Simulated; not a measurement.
# Dielectric response of In2O3 (0001) films

Aim: the electronic and static ε of corundum In2O3 (0001) from films of several thicknesses in a field.

Method: plane-wave DFT, PBE, built-in PAW, in the first sound run; inputs show where later runs differ.

### Step 1. Set-up

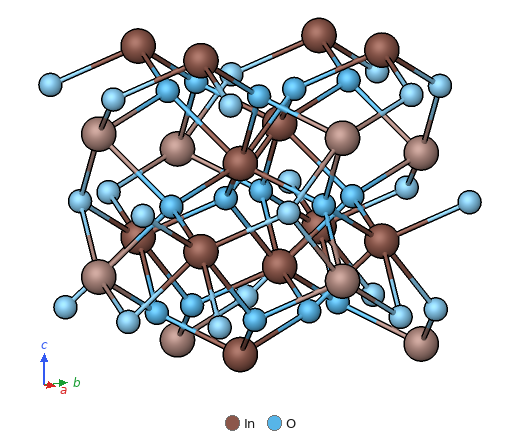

The starting structure, seen from the side, with the c axis up (indium brown, oxygen blue). Some periodic images of atoms are drawn too.

The cell holds 15 atoms: 6 In and 9 O. Cell: a = 5.490 Å, b = 5.490 Å, c = 24.568 Å, α = 90.0°, β = 90.0°, γ = 120.0°. It derives from In2O3 (corundum In2O3). Vacuum lies along c.

### Step 2. Relaxing the slab, 15 atoms, units 3

The structure is relaxed first, because levels and dipoles at a surface follow the positions of the outer atoms.

Contents of input.yaml:

```yaml
crystal:
  lattice:
    - [5.49, 0.0, 0.0]
    - [-2.745, 4.75447947, 0.0]
    - [0.0, 0.0, 24.5681933333]
  atoms:
    - { symbol: In, position: [0.66666667, 0.33333333, 0.3663273029] }
    - { symbol: O, position: [0.298, 0.0, 0.401566497] }
    - { symbol: O, position: [0.0, 0.298, 0.401566497] }
    - { symbol: O, position: [0.702, 0.702, 0.401566497] }
    - { symbol: In, position: [0.33333333, 0.66666667, 0.436805691] }
    - { symbol: In, position: [0.0, 0.0, 0.4647608059] }
    - { symbol: O, position: [0.03533333, 0.66666667, 0.5] }
    - { symbol: O, position: [0.33333333, 0.36866667, 0.5] }
    - { symbol: O, position: [0.63133333, 0.96466667, 0.5] }
    - { symbol: In, position: [0.66666667, 0.33333333, 0.5352391941] }
    - { symbol: In, position: [0.33333333, 0.66666667, 0.563194309] }
    - { symbol: O, position: [0.96466667, 0.33333333, 0.598433503] }
    - { symbol: O, position: [0.66666667, 0.63133333, 0.598433503] }
    - { symbol: O, position: [0.36866667, 0.03533333, 0.598433503] }
    - { symbol: In, position: [0.0, 0.0, 0.6336726971] }
kpoints:
  mp_grid: { grid: [6, 6, 1] }
hamiltonian:
  xc: pbe
scf:
  occupations: { method: fermi_dirac, width: 0.03 }
  convergence: { dr2_threshold: 1.0e-09 }
efield:
  axis: 3
  dipole_correction: true
  ramp_position: 0.97
  ramp_width: 0.06
relax:
  f_tol: 0.003
  max_steps: 100
output:
  eigenvalues: true
  write_potential: true
  write_density: true
  volumetric_format: npy
```

Launch:

```
$ dft run input.yaml --threads 4 --pin off --max-ram 8192MiB --backend cpu --events-out ev --progress --plain --runs-dir out
```

Numbers of over 12 decimals in the logs are rounded to 6 here.

What it wrote:

```text
Engine: dft, x86_64-unknown-linux-gnu
Pseudopotentials: kind: paw
Pseudopotential: In, paw, valence charge 13, recommended cutoff 420 eV (normal), In.paw
Pseudopotential: O, paw, valence charge 6, recommended cutoff 420 eV (normal), O.paw
Functional definition: PBE
  parameter kappa = 0.804
  parameter beta = 0.066725
  exchange = pbe_x(kappa = kappa, mu = beta*pi^2/3)
  correlation = pbe_c(beta = beta)
Crystal: 15 atoms, lattice volume = 641.281 Å³
Basis set: ecut = 420 eV, 12497 PW (Γ), exchange–correlation on 80×80×360 points (8 copies of the dense FFT grid, shifted against one another)
Bands: 81, of which v1, the nominal top of the filled ones, is band 66 counted from 1 (65 counted from 0)
Symmetry: 3 space group operations
k-points: 8 of 36 (time reversal used)
Non-local potential: In, projectors of the file, l = 0: 2, l = 1: 2, l = 2: 2, l = 3: 2
Non-local potential: O, projectors of the file, l = 0: 2, l = 1: 2, l = 2: 1
PAW form: soft (Blöchl's): semilocal exchange-correlation on the pseudo side does not see the compensation charge
PAW one-centre angular grid: In, 590 points (default); XC on 64 Gauss nodes
PAW one-centre angular grid: O, 110 points (default); XC on 64 Gauss nodes
Initial density: superposition of atomic densities (neutral atoms: chi_scale 0, normalization atom), corrected by the library's trained network
Initial wavefunctions: pseudopotential atomic-orbital guess
Functional: x = pbe(κ = 0.804, μ = 0.219515), c = pbe(β = 0.066725)
SCF iter   1: F=—  HF=-38688.909722 eV  |F-HF|=—  |Δ(HF+E_count)|=         —  Δρ=1.74e-3  dr2=6.76e-2  ethr=1.77e-3  p=0.000 e·Å  D=1.24e-13 V/Å  ΔV_dip=-0.00 eV  dr2_dipole=4.99e-9  V_vac-E_F(+/−)=4.61/4.61 eV  ⟨swp⟩=6.6  Hψ=2625  notcnv=0  defer=40
efield: sawtooth ramp at fractional position 0.9700 (set: `efield.ramp_position`, or a place that a band, a saddle search or an elastic batch's reference lends), width 0.0600; the density the first Hamiltonian is built on has a dipole p = 0.000 e·Å; the dipole correction subtracts the counter field D = 1.24e-13 V/Å, which shifts the + side's vacuum level by -0.00 eV against the − side's; the planar-averaged density in the ramp window peaks in size at 8.9e-6 e/Å³
preconditioner: auto → LDOS  [insulator: Δε(μ)=0.513 eV  Ē_g=13.955 eV  σ=0.030 eV  W_gap=0.82  n_scr=94 (ndim 8)  ℏωp=16.8 eV  f_vac=0.643  D(μ)=1.69/eV (n_scr^D=4)  ε∞_Penn≈2.5  β→1.0]
SCF iter   2: F=—  HF=-38688.938567 eV  |F-HF|=—  |Δ(HF+E_count)|=   2.88e-2  Δρ=2.47e-3  dr2=2.13e-1  ethr=5.12e-5  p=0.000 e·Å  D=1.70e-5 V/Å  ΔV_dip=-0.00 eV  dr2_dipole=2.80e-8  V_vac-E_F(+/−)=3.95/3.95 eV  ⟨swp⟩=4.0  Hψ=1351  notcnv=0  defer=64
SCF iter   3: F=—  HF=-38688.912021 eV  |F-HF|=—  |Δ(HF+E_count)|=   2.65e-2  Δρ=1.88e-3  dr2=4.60e-2  ethr=5.12e-5  p=-0.000 e·Å  D=-2.85e-5 V/Å  ΔV_dip=0.00 eV  dr2_dipole=6.33e-8  V_vac-E_F(+/−)=4.37/4.37 eV  ⟨swp⟩=3.9  Hψ=1169  notcnv=0  defer=64
SCF iter   4: F=—  HF=-38688.904353 eV  |F-HF|=—  |Δ(HF+E_count)|=   7.67e-3  Δρ=2.68e-4  dr2=1.64e-3  ethr=3.48e-5  p=0.000 e·Å  D=2.79e-5 V/Å  ΔV_dip=-0.00 eV  dr2_dipole=7.52e-8  V_vac-E_F(+/−)=4.27/4.27 eV  ⟨swp⟩=2.4  Hψ=853  notcnv=0  defer=64
SCF iter   5: F=—  HF=-38688.904094 eV  |F-HF|=—  |Δ(HF+E_count)|=   2.59e-4  Δρ=5.91e-5  dr2=2.95e-5  ethr=1.24e-6  p=-0.000 e·Å  D=-5.87e-5 V/Å  ΔV_dip=0.00 eV  dr2_dipole=3.02e-7  V_vac-E_F(+/−)=4.25/4.25 eV  ⟨swp⟩=2.0  Hψ=982  notcnv=0  defer=66
SCF iter   6: F=—  HF=-38688.904071 eV  |F-HF|=—  |Δ(HF+E_count)|=   2.35e-5  Δρ=1.66e-5  dr2=2.19e-6  ethr=2.24e-8  p=0.000 e·Å  D=6.24e-5 V/Å  ΔV_dip=-0.00 eV  dr2_dipole=3.64e-7  V_vac-E_F(+/−)=4.25/4.25 eV  ⟨swp⟩=2.0  Hψ=1096  notcnv=0  defer=66
SCF iter   7: F=—  HF=-38688.904239 eV  |F-HF|=—  |Δ(HF+E_count)|=   1.68e-4  Δρ=7.92e-6  dr2=8.65e-7  ethr=1.66e-9  p=-0.000 e·Å  D=-5.15e-5 V/Å  ΔV_dip=0.00 eV  dr2_dipole=2.36e-7  V_vac-E_F(+/−)=4.25/4.25 eV  ⟨swp⟩=2.0  Hψ=1077  notcnv=0  defer=66
SCF iter   8: F=—  HF=-38688.904239 eV  |F-HF|=—  |Δ(HF+E_count)|=   1.51e-7  Δρ=2.28e-6  dr2=2.08e-8  ethr=6.55e-10  p=-0.000 e·Å  D=-3.99e-6 V/Å  ΔV_dip=0.00 eV  dr2_dipole=1.29e-9  V_vac-E_F(+/−)=4.25/4.25 eV  ⟨swp⟩=2.1  Hψ=734  notcnv=0  defer=66
SCF iter   9: F=—  HF=-38688.904239 eV  |F-HF|=—  |Δ(HF+E_count)|=   1.61e-7  Δρ=8.10e-7  dr2=2.05e-9  ethr=1.58e-11  p=-0.000 e·Å  D=-1.21e-6 V/Å  ΔV_dip=0.00 eV  dr2_dipole=9.13e-11  V_vac-E_F(+/−)=4.25/4.25 eV  ⟨swp⟩=2.0  Hψ=1058  notcnv=0  defer=66
iter 10 did not close the SCF: its close was put off until two iterations running show no level that it waits for move by more than its bar (scf_convergence_deferred on its scf_iter line)
SCF iter  10: F=-38688.904239 eV  HF=-38688.904239 eV  |F-HF|=8.00e-10  |Δ(HF+E_count)|=   4.94e-8  Δρ=1.73e-7  dr2=1.14e-10  ethr=1.00e-12  p=-0.000 e·Å  D=-8.49e-8 V/Å  ΔV_dip=0.00 eV  dr2_dipole=5.62e-13  V_vac-E_F(+/−)=4.25/4.25 eV  ⟨swp⟩=17.8  Hψ=4631  notcnv=0
iter 11 did not close the SCF: its close was put off until two iterations running show no level that it waits for move by more than its bar (scf_convergence_deferred on its scf_iter line)
SCF iter  11: F=-38688.904239 eV  HF=-38688.904239 eV  |F-HF|=1.75e-10  |Δ(HF+E_count)|=  7.86e-10  Δρ=3.54e-8  dr2=4.69e-12  ethr=1.00e-12  p=0.000 e·Å  D=3.27e-8 V/Å  ΔV_dip=-0.00 eV  dr2_dipole=9.84e-14  V_vac-E_F(+/−)=4.25/4.25 eV  ⟨swp⟩=6.6  Hψ=3543  notcnv=0
SCF iter  12: F=-38688.904239 eV  HF=-38688.904239 eV  |F-HF|=2.91e-11  |Δ(HF+E_count)|=  9.46e-11  Δρ=1.02e-8  dr2=4.17e-13  ethr=1.00e-12  p=-0.000 e·Å  D=-1.47e-9 V/Å  ΔV_dip=0.00 eV  dr2_dipole=5.92e-16  V_vac-E_F(+/−)=4.25/4.25 eV  ⟨swp⟩=5.2  Hψ=2986  notcnv=0
SCF 1 converged in 12 iterations: F = -38688.904239 eV  dr2 = 4.17e-13
  greatest PAW one-centre occupation: 0.989 electrons in one spin orbital (limit 2), on the In atom at site 10 (counted from 0), in its partial waves of l = 2
relax step   1: F+E_penalty+E_count = -38688.90423920 eV  Δ(F+E_penalty+E_count) = +0.000e0 eV  max|allowed force component| = 2.988e0 eV/Å  Δτ_max = 0.0000 Å  (12 SCF iters, accepted)
Initial density: handed on by an earlier stage of this run
Initial wavefunctions: those handed on with the density
iter 1 solved again at ethr=2.74e-4 eV; its pass at ethr=3.10e-3 eV (dr2=3.62e-1 eV) is discarded
SCF iter   1: F=—  HF=-38690.336826 eV  |F-HF|=—  |Δ(HF+E_count)|=         —  Δρ=9.67e-3  dr2=3.64e-1  ethr=2.74e-4  p=-0.000 e·Å  D=-1.47e-9 V/Å  ΔV_dip=0.00 eV  dr2_dipole=2.66e-11  V_vac-E_F(+/−)=4.18/4.18 eV  ⟨swp⟩=1.4  Hψ=2648  notcnv=0  defer=59
[...]
SCF iter   1: F=—  HF=-38691.100269 eV  |F-HF|=—  |Δ(HF+E_count)|=         —  Δρ=7.78e-5  dr2=4.91e-5  ethr=2.71e-7  p=0.000 e·Å  D=1.30e-6 V/Å  ΔV_dip=-0.00 eV  dr2_dipole=1.83e-10  V_vac-E_F(+/−)=5.51/5.51 eV  ⟨swp⟩=2.0  Hψ=1343  notcnv=0  defer=3
efield: sawtooth ramp at fractional position 0.9700 (set: `efield.ramp_position`, or a place that a band, a saddle search or an elastic batch's reference lends), width 0.0600; the density the first Hamiltonian is built on has a dipole p = 0.000 e·Å; the dipole correction subtracts the counter field D = 1.30e-6 V/Å, which shifts the + side's vacuum level by -0.00 eV against the − side's; the planar-averaged density in the ramp window peaks in size at 1.9e-6 e/Å³
preconditioner: auto → Resta (q_TF=auto, 2.096 Å⁻¹)  ε∞=2.3  [insulator: Δε(μ)=1.452 eV  Ē_g=14.972 eV  σ=0.030 eV  W_gap=1.00  n_scr=94 (ndim 8)  ℏωp=16.8 eV  f_vac=0.668  D(μ)=0.00/eV (n_scr^D=0)  ε∞_Penn≈2.3  vacuum switching on, ρ_ref=1.6e-2 e/Å³]
SCF iter   2: F=—  HF=-38691.100292 eV  |F-HF|=—  |Δ(HF+E_count)|=   2.30e-5  Δρ=3.23e-5  dr2=5.70e-6  ethr=3.72e-8  p=-0.000 e·Å  D=-1.10e-6 V/Å  ΔV_dip=0.00 eV  dr2_dipole=2.50e-12  V_vac-E_F(+/−)=5.51/5.51 eV  ⟨swp⟩=2.0  Hψ=937  notcnv=0  defer=3
SCF iter   3: F=—  HF=-38691.100460 eV  |F-HF|=—  |Δ(HF+E_count)|=   1.68e-4  Δρ=1.64e-5  dr2=1.47e-6  ethr=4.32e-9  p=-0.000 e·Å  D=-5.91e-7 V/Å  ΔV_dip=0.00 eV  dr2_dipole=3.50e-11  V_vac-E_F(+/−)=5.51/5.51 eV  ⟨swp⟩=2.8  Hψ=1112  notcnv=0  defer=3
SCF iter   4: F=—  HF=-38691.100459 eV  |F-HF|=—  |Δ(HF+E_count)|=   2.50e-7  Δρ=5.55e-6  dr2=1.86e-7  ethr=1.11e-9  p=-0.000 e·Å  D=-1.41e-6 V/Å  ΔV_dip=0.00 eV  dr2_dipole=3.90e-12  V_vac-E_F(+/−)=5.51/5.51 eV  ⟨swp⟩=2.0  Hψ=1064  notcnv=0  defer=3
SCF iter   5: F=—  HF=-38691.100459 eV  |F-HF|=—  |Δ(HF+E_count)|=   1.39e-8  Δρ=2.47e-6  dr2=3.10e-8  ethr=1.41e-10  p=-0.000 e·Å  D=-1.20e-6 V/Å  ΔV_dip=0.00 eV  dr2_dipole=4.00e-13  V_vac-E_F(+/−)=5.51/5.51 eV  ⟨swp⟩=2.0  Hψ=799  notcnv=0  defer=3
SCF iter   6: F=—  HF=-38691.100459 eV  |F-HF|=—  |Δ(HF+E_count)|=   2.62e-9  Δρ=5.59e-7  dr2=1.76e-9  ethr=2.35e-11  p=-0.000 e·Å  D=-1.26e-6 V/Å  ΔV_dip=0.00 eV  dr2_dipole=2.11e-15  V_vac-E_F(+/−)=5.51/5.51 eV  ⟨swp⟩=2.0  Hψ=884  notcnv=0  defer=3
iter 7 did not close the SCF: its close was put off until two iterations running show no level that it waits for move by more than its bar (scf_convergence_deferred on its scf_iter line)
SCF iter   7: F=-38691.100459 eV  HF=-38691.100459 eV  |F-HF|=2.33e-10  |Δ(HF+E_count)|=   1.02e-9  Δρ=1.80e-7  dr2=1.35e-10  ethr=1.00e-12  p=-0.000 e·Å  D=-1.28e-6 V/Å  ΔV_dip=0.00 eV  dr2_dipole=2.96e-15  V_vac-E_F(+/−)=5.51/5.51 eV  ⟨swp⟩=15.5  Hψ=4638  notcnv=0
iter 8 did not close the SCF: its close was put off until two iterations running show no level that it waits for move by more than its bar (scf_convergence_deferred on its scf_iter line)
SCF iter   8: F=-38691.100459 eV  HF=-38691.100459 eV  |F-HF|=7.28e-11  |Δ(HF+E_count)|=  1.31e-10  Δρ=3.17e-8  dr2=6.22e-12  ethr=1.00e-12  p=-0.000 e·Å  D=-1.26e-6 V/Å  ΔV_dip=0.00 eV  dr2_dipole=3.18e-14  V_vac-E_F(+/−)=5.51/5.51 eV  ⟨swp⟩=6.9  Hψ=3517  notcnv=0
SCF iter   9: F=-38691.100459 eV  HF=-38691.100459 eV  |F-HF|=4.37e-11  |Δ(HF+E_count)|=  2.91e-11  Δρ=1.05e-8  dr2=6.27e-13  ethr=1.00e-12  p=-0.000 e·Å  D=-1.29e-6 V/Å  ΔV_dip=0.00 eV  dr2_dipole=3.59e-14  V_vac-E_F(+/−)=5.51/5.51 eV  ⟨swp⟩=5.9  Hψ=2994  notcnv=0
SCF 7 converged in 9 iterations: F = -38691.100459 eV  dr2 = 6.27e-13
relax step   7: F+E_penalty+E_count = -38691.10045937 eV  Δ(F+E_penalty+E_count) = -2.894e-5 eV  max|allowed force component| = 1.737e-3 eV/Å  Δτ_max = 0.0010 Å  (9 SCF iters, accepted)
WARN: The output density's exchange-correlation potential varies sharply where the density is thin. Do not read a vacuum level from v_tot or v_xc, or from such a field of the output density. On a cell that repeats whose density bears no net charge and no dipole along the vacuum's axis use v_es (v_loc + v_h of the components); under efield.dipole_correction with no amplitude use v_es + v_field, which holds any externa [...]
SCF converged after 9 iterations
Free energy (F): -38691.100459 eV
Harris-Foulkes:  -38691.100459 eV  (|F-HF|=4.37e-11)
Internal energy: -38691.100459 eV  (E = F + TS)
E sigma→0 (E₀):  -38691.100459 eV
Fermi energy:    -0.994453 eV
Dipole field:    D = -0.000001 V/Å  (p = -0.000004 e·Å, saw-weighted, corrected)
Work function:   Φ+ = 5.5133 eV   Φ− = 5.5132 eV
Levels:          The Fermi level and band energies are counted from a zero that moves with the ramp; work functions are not
--- Per-component energies (eV) ---
  E_band       = -1375.456490
  E_kinetic    = 3043.786217
  E_local      = -137028.569909  (includes V_loc(G=0)·N_el)
  E_nonlocal   = 2659.161688
  E_hartree    = 66785.087854
  E_xc         = -1946.932556
  E_vxc        = -1433.443835  (∫ρ·V_xc dr)
  E_paw        = -26382.285690  (= ΣΔE_a)
  E_vpaw       = -2186.588264  (= ΣTr[D̂ρ^β])
  E_aug_tail   = 0.021863  (compensation charges beyond the density's cutoff)
  E_efield     = 0.000000  (sawtooth field / dipole correction)
  E_vefield    = -0.000000  (∫n·V_field dr)
  E_ewald      = 54178.630073
  E_smearing   = -0.000000  (= −TS)
  E_closure    = -0.000000  (closes the sum)
  Σ components = -38691.100459   (vs F -38691.100459, Δ=0.00e0)
--- Forces (eV/Å), atoms counted from 1 ---
  atom   1  In    -0.00000000     0.00000000    -0.00102182
  atom   2  O     -0.00042311     0.00026626     0.00048078
  atom   3  O     -0.00001903    -0.00049956     0.00048078
  atom   4  O      0.00044214     0.00023329     0.00048078
  atom   5  In    -0.00000000     0.00000000     0.00050160
  atom   6  In    -0.00000000     0.00000000    -0.00169716
  atom   7  O     -0.00134208     0.00000287    -0.00001513
  atom   8  O      0.00066856    -0.00116371    -0.00001513
  atom   9  O      0.00067353     0.00116084    -0.00001513
  atom  10  In    -0.00000000    -0.00000000     0.00173697
  atom  11  In    -0.00000000     0.00000000    -0.00046259
  atom  12  O     -0.00042510    -0.00026324    -0.00049547
  atom  13  O      0.00044053    -0.00023653    -0.00049547
  atom  14  O     -0.00001543     0.00049977    -0.00049547
  atom  15  In    -0.00000000     0.00000000     0.00103255
  max |Σ_I F_I| component: 1.04e-7 eV/Å
--- Band table (eV; the first three rows and the last of 8) ---
  k-point 0: bands = [... 62 lower, -1.8601, -1.8601, -1.7351, -1.7351, -0.2830, 0.9520, 2.5827, 3.7927, ... 11 higher]
  k-point 1: bands = [... 62 lower, -2.0781, -2.0136, -1.8839, -1.8147, 0.2953, 1.2926, 2.7630, 3.8250, ... 11 higher]
  k-point 2: bands = [... 62 lower, -2.2141, -2.1365, -2.0187, -1.9619, 1.3360, 1.8750, 2.9820, 3.7270, ... 11 higher]
  k-point 7: bands = [... 62 lower, -2.1971, -2.1006, -1.9739, -1.9739, 2.1736, 2.1736, 3.3080, 3.3178, ... 11 higher]
--- Relaxed structure (7 steps of the walk, 7 accepted, 0 SCFs on fresh bases) ---
  F+E_penalty+E_count = -38691.10045937 eV   max|allowed force component| = 1.737e-3 eV/Å
  atoms:
    - { symbol: In, position: [0.666667, 0.333333, 0.393529] }
    - { symbol: O, position: [0.293624, -0.021197, 0.396910] }
    - { symbol: O, position: [0.021197, 0.314821, 0.396910] }
    - { symbol: O, position: [0.685179, 0.706376, 0.396910] }
    - { symbol: In, position: [0.333333, 0.666667, 0.438579] }
    - { symbol: In, position: [-6.1736007984243014e-18, 0, 0.454021] }
    - { symbol: O, position: [0.020491, 0.666667, 0.500000] }
    - { symbol: O, position: [0.333333, 0.353824, 0.500000] }
    - { symbol: O, position: [0.646176, 0.979509, 0.500000] }
    - { symbol: In, position: [0.666667, 0.333333, 0.545979] }
    - { symbol: In, position: [0.333333, 0.666667, 0.561421] }
    - { symbol: O, position: [0.981488, 0.354531, 0.603090] }
    - { symbol: O, position: [0.645469, 0.626957, 0.603090] }
    - { symbol: O, position: [0.373043, 0.018512, 0.603090] }
    - { symbol: In, position: [-1.5617910178419067e-17, 0, 0.606471] }
```

It took 2.4 min on 4 threads of Intel Xeon at 2.70GHz, shared host; peak memory 1.5 GiB; 8.5 min of CPU time.

Relaxation path:

```
step  energy less that of the first step (eV)  largest force component (eV/Å)
   1                                   0.0000                          2.9883
   2                                  -1.3014                          1.6532
   3                                  -1.9397                          0.7117
   4                                  -2.1704                          0.2184
   5                                  -2.1947                          0.1205
   6                                  -2.1962                          0.0097
   7                                  -2.1962                          0.0017
```

Forces are held to the 3 operations that the run works with; a distortion that breaks them can't arise in this run.

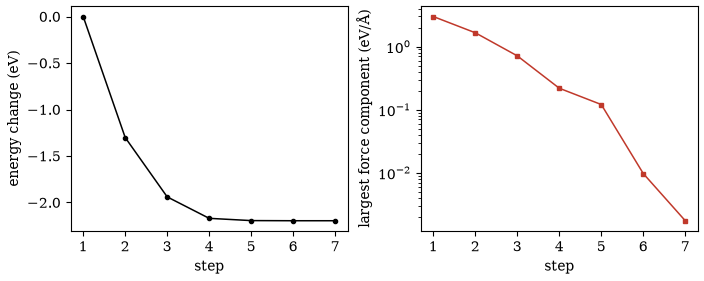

Energy and largest force along the relaxation.

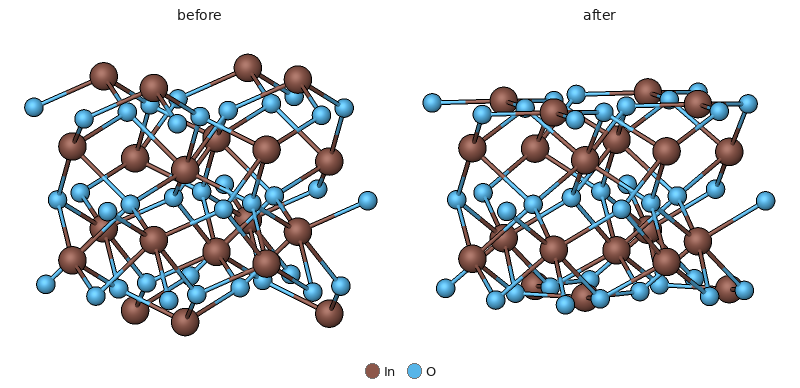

The structure before and after the relaxation, drawn at the same scale.

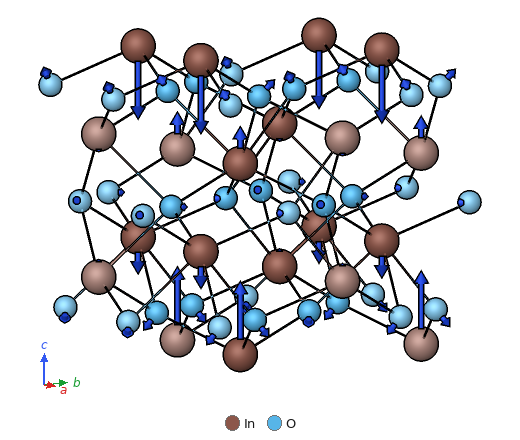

Displacements in the relaxation, exaggerated; the longest in the cell stands for 0.67 Å. Some periodic images of atoms are drawn too.

The atoms that moved most (Å):

```
atom      dx      dy      dz  length
In15   0.000   0.000  -0.668   0.668
 In1   0.000   0.000   0.668   0.668
 In6   0.000   0.000  -0.264   0.264
In10   0.000   0.000   0.264   0.264
 O13  -0.104  -0.021   0.114   0.156
 O12   0.034   0.101   0.114   0.156
 O14   0.070  -0.080   0.114   0.156
  O4  -0.104   0.021  -0.114   0.156
```

The relaxed structure:

```cif
data_structure
_symmetry_space_group_name_H-M 'P 1'
_symmetry_Int_Tables_number 1
_cell_length_a 5.4900
_cell_length_b 5.4900
_cell_length_c 24.5682
_cell_angle_alpha 90.000
_cell_angle_beta 90.000
_cell_angle_gamma 120.000
_cell_volume 641.28
loop_
_atom_site_label
_atom_site_type_symbol
_atom_site_fract_x
_atom_site_fract_y
_atom_site_fract_z
_atom_site_occupancy
In1 In 0.66667 0.33333 0.39353 1
O2 O 0.29362 0.97880 0.39691 1
O3 O 0.02120 0.31482 0.39691 1
O4 O 0.68518 0.70638 0.39691 1
In5 In 0.33333 0.66667 0.43858 1
In6 In 0.00000 0.00000 0.45402 1
O7 O 0.02049 0.66667 0.50000 1
O8 O 0.33333 0.35382 0.50000 1
O9 O 0.64618 0.97951 0.50000 1
In10 In 0.66667 0.33333 0.54598 1
In11 In 0.33333 0.66667 0.56142 1
O12 O 0.98149 0.35453 0.60309 1
O13 O 0.64547 0.62696 0.60309 1
O14 O 0.37304 0.01851 0.60309 1
In15 In 0.00000 0.00000 0.60647 1
```

This step gave:

```
gap on the k-mesh             : 1.452 eV
dipole along the normal       : -4.08e-6 e·Å
ionisation energy, upper face : 6.254 eV
electron affinity, upper face : 4.802 eV
```

Running mean over 2.418 Å of the planar mean; the ramp of the sawtooth is left out. Electron's electrostatic potential energy less the Fermi level against z:

```csv
z (Å),electron's electrostatic potential energy less the Fermi level (eV)
4,5.51
6,5.51
8,4.64
10,-5.33
12,-3.96
14,-6.30
16,1.96
18,5.50
20,5.51
```

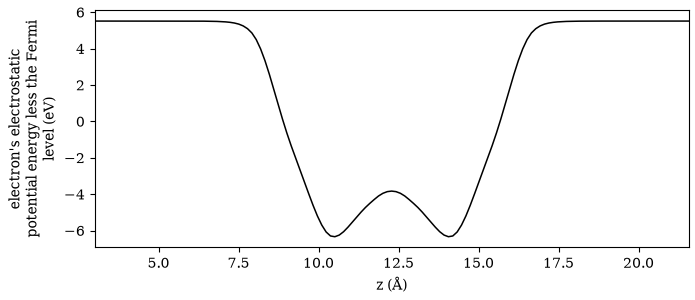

Electron's electrostatic potential energy less the Fermi level, plotted against z.

The relaxation took 7 steps and lowered the energy by 2.2 eV; the largest force on the free atoms ends at 0.0017 eV/Å.

The gap is 1.45 eV, with the valence edge 6.25 eV and the conduction edge 4.80 eV under the upper vacuum level.

(Part 1 of 5 ends here.)

[Logs are printed without paths, hosts, clocks, repeated set-up lines and the standing remarks that a program may print on its own settings, such as how far it seeks lower states.]

[Hosts, paths, dates, database ids (printed as entryN), source tags and the programs' standing remarks are cut or masked in the printed files.]

[Maps of the electrostatic potential energy from the program leave out the sawtooth potential of an applied field or a dipole correction, so their vacuum need not be flat; planar profiles and work functions include it.]
